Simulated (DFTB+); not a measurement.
# Run report: C2H4AsB, geometry relaxation

System: C2H4AsB, SMILES C#CB[AsH2].
Method: GFN1-xTB, R-SCC, dispersion built in (DFTB+ 25.1).

The geometry comes from this level: GFN2-xTB.

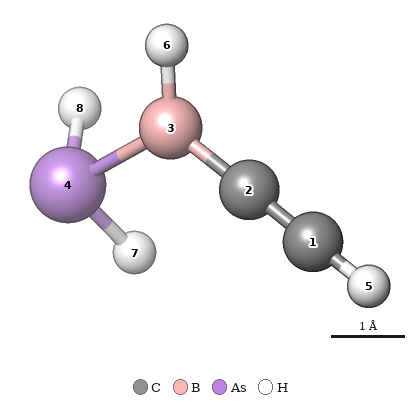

*The starting structure (ball-and-stick view, seen at a tilt; atoms are numbered from 1 in the order of the input).*

Bond lengths as drawn: As–B 2.00 Å, As–H 1.50 Å, B–C 1.49 Å, B–H 1.18 Å, C–C 1.21 Å and C–H 1.05 Å.

## Key numbers

| quantity | value |
| --- | --- |
| outcome | converged |
| Mermin free energy | −10.061493 hartree |
| basis functions | 29 |
| largest force | 0.558 eV/Å |
| HOMO | −10.81 eV |
| LUMO | −8.30 eV |
| dipole moment | 0.64 D |
| hardware | 1 thread of Intel Xeon @ 2.50GHz (Skylake/Cascade Lake), 32 GiB of memory available, shared host |
| peak memory | 0.073 GiB |

## Notes

Settings noted for this run: gtol. These settings are looser than, or depart from, a standard set-up, so the numbers are not reference values for this system.

## The input (dftb_in.hsd)
```
Geometry = xyzFormat {
  <<< "input.xyz"
}

Driver = GeometryOptimisation {
  Optimiser = Rational {}
  MaxSteps = 200
  Convergence {
    GradElem = 0.01
  }
  AppendGeometries = Yes
}

Hamiltonian = xTB {
  Method = "GFN1-xTB"
  Charge = 0
  SCCTolerance = 1e-08
}

Analysis {
  PrintForces = Yes
}

Options {
  WriteResultsTag = Yes
}

InputVersion = 25.1
```

## File input.xyz
```
8

C      0.072300     1.638310    -1.521790
C      0.125790     1.025300    -0.481900
B      0.165810     0.221980     0.777110
As     0.510670    -1.751740     0.727510
H      0.027360     2.187050    -2.418600
H      0.062470     0.776200     1.808300
H     -0.305490    -2.018320    -0.503280
H     -0.658910    -2.078780     1.612640
```

Run as:
```bash
dftb+ > output.log
```

## The program's output
```
|  DFTB+ development version (commit: a23bfb2)

Reading input file 'dftb_in.hsd'
Parser version: 14

--------------------------------------------------------------------------------

Processed input in HSD format written to 'dftb_pin.hsd'

Starting initialization...
--------------------------------------------------------------------------------
OpenMP threads:              1
Chosen random seed:          287110439
Current stacksize:           unlimited
Mode:                        Geometry optimisation relaxation
Self consistent charges:     Yes
SCC-tolerance:                 0.100000E-07
Max. scc iterations:                    100
Shell resolved Hubbard:      Yes
Spin polarisation:           No
Nr. of up electrons:            10.000000
Nr. of down electrons:          10.000000
Periodic boundaries:         No
Electronic solver:           Relatively robust
Mixer:                       Broyden mixer
Mixing parameter:                  0.200000
Nr. of chrg. vec. in memory:            100
Max. SCC-cycles:                        100
Max. nr. of geometry steps:             200
tblite library version:      0.3.0
-> parametrization:          GFN1-xTB
-> repulsion:                Yes
-> dispersion:               Yes
-> halogen bonding:          Yes
-> electrostatics:           Yes
   -> isotropic:             Yes
   -> anisotropic:           No
   -> third-order:           Yes
Electronic temperature:              0.950045E-03 H      0.258520E-01 eV
Initial charges:             Set automatically (system chrg:   0.000E+00)
Included shells:             C:  s, p
                             B:  s, p
                            As:  s, p, d
                             H:  s, s2
Extra options:
                             Mulliken analysis
                             Force calculation
Force type                   original

--------------------------------------------------------------------------------

***  Geometry step: 0

 iSCC Total electronic   Diff electronic      SCC error
    1   -0.10211977E+02    0.00000000E+00    0.10106239E+01
    2   -0.10240083E+02   -0.10211977E+02    0.78557419E+00
    3   -0.10238449E+02   -0.28106481E-01    0.31205832E+00
    4   -0.10241006E+02    0.16341710E-02    0.77510159E-01
    5   -0.10241408E+02   -0.25569324E-02    0.13180402E-01
    6   -0.10241447E+02   -0.40237674E-03    0.39052395E-02
    7   -0.10241451E+02   -0.38262096E-04    0.21863979E-02
    8   -0.10241452E+02   -0.40252472E-05    0.32863861E-03
    9   -0.10241452E+02   -0.99748967E-06    0.13167711E-03
   10   -0.10241452E+02   -0.99715631E-08    0.12484573E-04
   11   -0.10241452E+02   -0.21910189E-08    0.95851671E-05
   12   -0.10241452E+02   -0.28013147E-11    0.19477094E-05
   13   -0.10241452E+02   -0.90913943E-11    0.63039494E-06
   14   -0.10241452E+02   -0.96811448E-12    0.12959095E-07
   15   -0.10241452E+02   -0.74606987E-13    0.19084701E-09

Total Energy:                      -10.0614934500 H         -273.7872 eV
Extrapolated to 0K:                -10.0614934500 H         -273.7872 eV
Total Mermin free energy:          -10.0614934500 H         -273.7872 eV
Force related energy:              -10.0614934500 H         -273.7872 eV

total energy  -1.0061493E+01 H       energy change -1.0061493E+01 H
gradient norm  1.8397237E-02 H/a0    max. gradient  9.0071121E-03 H/a0
step length    0.0000000E+00 a0      max. step      0.0000000E+00 a0

Geometry converged

--------------------------------------------------------------------------------
--------------------------------------------------------------------------------
SCC                                    +       0.01 ( 67.9%)       0.03 ( 81.1%)
--------------------------------------------------------------------------------
Missing                                +       0.01 ( 32.1%)       0.01 ( 18.9%)
Total                                  =       0.02 (100.0%)       0.04 (100.0%)
--------------------------------------------------------------------------------
```

## File detailed.out
```
Fermi distribution function

Geometry optimization step: 0

********************************************************************************
 iSCC Total electronic   Diff electronic      SCC error
   15   -0.10241452E+02   -0.74606987E-13    0.19084701E-09
********************************************************************************

 Total charge:    -0.00000000

 Atomic gross charges (e)
 Atom           Charge
    1      -0.04870359
    2      -0.10172509
    3       0.14517986
    4       0.05524734
    5       0.05536585
    6      -0.07156199
    7      -0.01846840
    8      -0.01533398

Nr. of electrons (up):     20.00000000
Atom populations (up)
 Atom       Population
    1       4.04870359
    2       4.10172509
    3       2.85482014
    4       4.94475266
    5       0.94463415
    6       1.07156199
    7       1.01846840
    8       1.01533398

l-shell populations (up)
 Atom Sh.   l       Population
    1   1   0       1.10628447
    1   2   1       2.94241912
    2   1   0       1.15938818
    2   2   1       2.94233691
    3   1   0       1.05429215
    3   2   1       1.80052800
    4   1   0       1.78724408
    4   2   1       3.11060117
    4   3   2       0.04690741
    5   1   0       0.94345953
    5   2   0       0.00117462
    6   1   0       1.06869421
    6   2   0       0.00286778
    7   1   0       1.01252248
    7   2   0       0.00594592
    8   1   0       1.00961731
    8   2   0       0.00571667

Orbital populations (up)
 Atom Sh.   l   m       Population  Label
    1   1   0   0       1.10628447  s
    1   2   1  -1       1.04912568  p_y
    1   2   1   0       0.99723187  p_z
    1   2   1   1       0.89606158  p_x
    2   1   0   0       1.15938818  s
    2   2   1  -1       0.96373233  p_y
    2   2   1   0       0.98842304  p_z
    2   2   1   1       0.99018154  p_x
    3   1   0   0       1.05429215  s
    3   2   1  -1       0.77892974  p_y
    3   2   1   0       0.80616622  p_z
    3   2   1   1       0.21543203  p_x
    4   1   0   0       1.78724408  s
    4   2   1  -1       1.04323092  p_y
    4   2   1   0       0.86715944  p_z
    4   2   1   1       1.20021081  p_x
    4   3   2  -2       0.00283951  d_xy
    4   3   2  -1       0.02505613  d_yz
    4   3   2   0       0.01512246  d_z2
    4   3   2   1      -0.00086298  d_xz
    4   3   2   2       0.00475230  d_x2-y2
    5   1   0   0       0.94345953  s
    5   2   0   0       0.00117462  s2
    6   1   0   0       1.06869421  s
    6   2   0   0       0.00286778  s2
    7   1   0   0       1.01252248  s
    7   2   0   0       0.00594592  s2
    8   1   0   0       1.00961731  s
    8   2   0   0       0.00571667  s2

Fermi level:                        -0.3512123748 H           -9.5570 eV
Band energy:                       -10.4012116854 H         -283.0314 eV
TS:                                  0.0000000000 H            0.0000 eV
Band free energy (E-TS):           -10.4012116854 H         -283.0314 eV
Extrapolated E(0K):                -10.4012116854 H         -283.0314 eV
Input / Output electrons (q):     20.0000000000     20.0000000000

Energy H0:                         -10.2439622755 H         -278.7524 eV
Energy SCC:                          0.0025107105 H            0.0683 eV
Total Electronic energy:           -10.2414515650 H         -278.6841 eV
Repulsive energy:                    0.1824585078 H            4.9649 eV
Halogen correction energy:           0.0000000000 H            0.0000 eV
Total energy:                      -10.0614934500 H         -273.7872 eV
Extrapolated to 0:                 -10.0614934500 H         -273.7872 eV
Total Mermin free energy:          -10.0614934500 H         -273.7872 eV
Force related energy:              -10.0614934500 H         -273.7872 eV

Non-constrained calculation

SCC converged

Full geometry written in geo_end.{xyz|gen}

Total Forces
    1      0.000200153320     -0.001039131158      0.001028095498
    2      0.001667485272      0.001039905804      0.003473173668
    3     -0.002851948170     -0.009007112056     -0.005345893572
    4     -0.007803546809     -0.000972606668     -0.001130378532
    5     -0.000389627891      0.002653352923     -0.004835100078
    6      0.000792541697      0.005472271782      0.005679166915
    7      0.003535934372      0.001023864376      0.002515945749
    8      0.004849008209      0.000829454997     -0.001385009649

Maximal derivative component:        0.900711E-02 au

Dipole moment:   -0.10351384    0.14368909   -0.17891323 au
Dipole moment:   -0.26310596    0.36522127   -0.45475210 Debye

Geometry converged
```

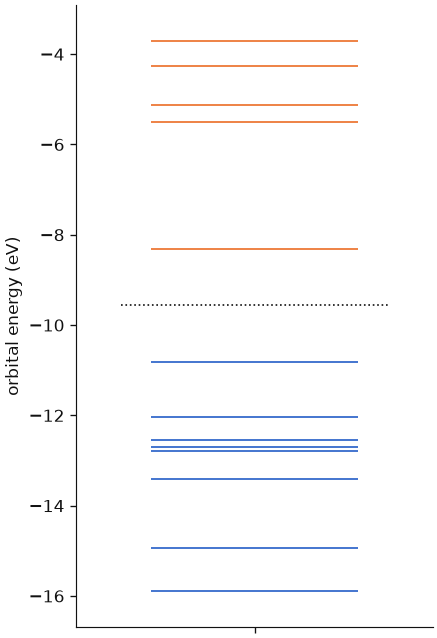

*Orbital energies near the frontier; the dotted line parts filled from empty levels, and levels within 0.02 eV of each other stand side by side.*

Highest filled −10.81 eV, lowest empty −8.30 eV, 2.51 eV apart.

Time and hardware: the DFTB+ run behind this (8 atoms in its input) took 0.08 s of wall time on one thread of Intel Xeon Platinum 8259CL (Skylake/Cascade Lake). The machine was shared with other jobs, which can slow a run.
